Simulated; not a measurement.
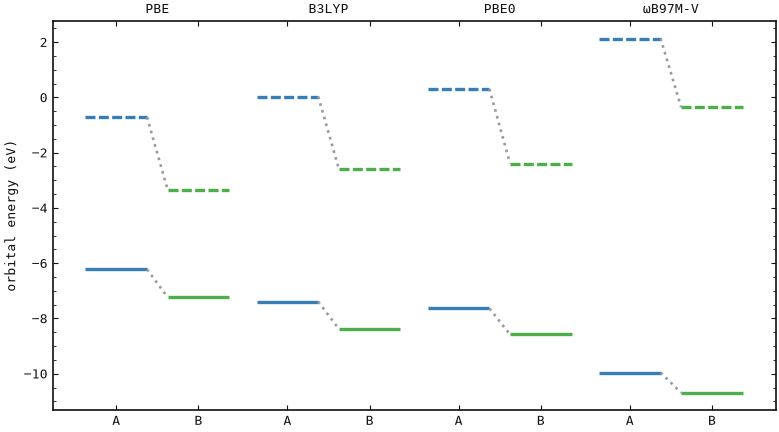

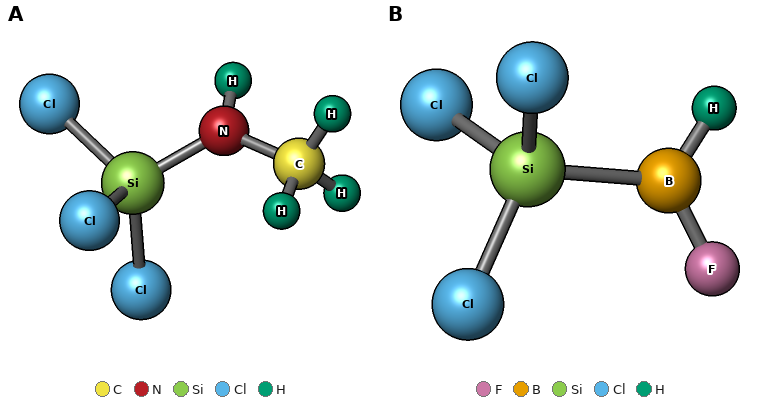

One change: A, CH₄Cl₃NSi (SMILES CN[Si](Cl)(Cl)Cl), becomes B, BSiHCl₃F (SMILES FB[Si](Cl)(Cl)Cl). CH₄N (bound through N) on Si is replaced by BHF (bound through B). HOMO (solid) and LUMO (dashed) computed in def2-TZVPP at PBE0-D4/def2-TZVP geometries, both minima by their frequencies, gas phase. Empty levels above zero depend strongly on the basis.

What does the change do to HOMO and LUMO?

Answer. PBE: the HOMO falls by 1.01 eV, the LUMO falls by 2.62 eV, and the separation goes from 5.51 to 3.90 eV. B3LYP: the HOMO falls by 0.99 eV, the LUMO falls by 2.61 eV, and the separation goes from 7.42 to 5.80 eV. PBE0: the HOMO falls by 0.94 eV, the LUMO falls by 2.70 eV, and the separation goes from 7.95 to 6.18 eV. ωB97M-V: the HOMO falls by 0.73 eV, the LUMO falls by 2.49 eV, and the separation goes from 12.09 to 10.33 eV.

Do the functionals agree on the effect?

Answer. They agree on the direction for both levels; the HOMO shift lies between −1.01 and −0.73 eV and the LUMO shift between −2.70 and −2.49 eV, while the separations themselves differ by up to 6.6 eV between functionals.
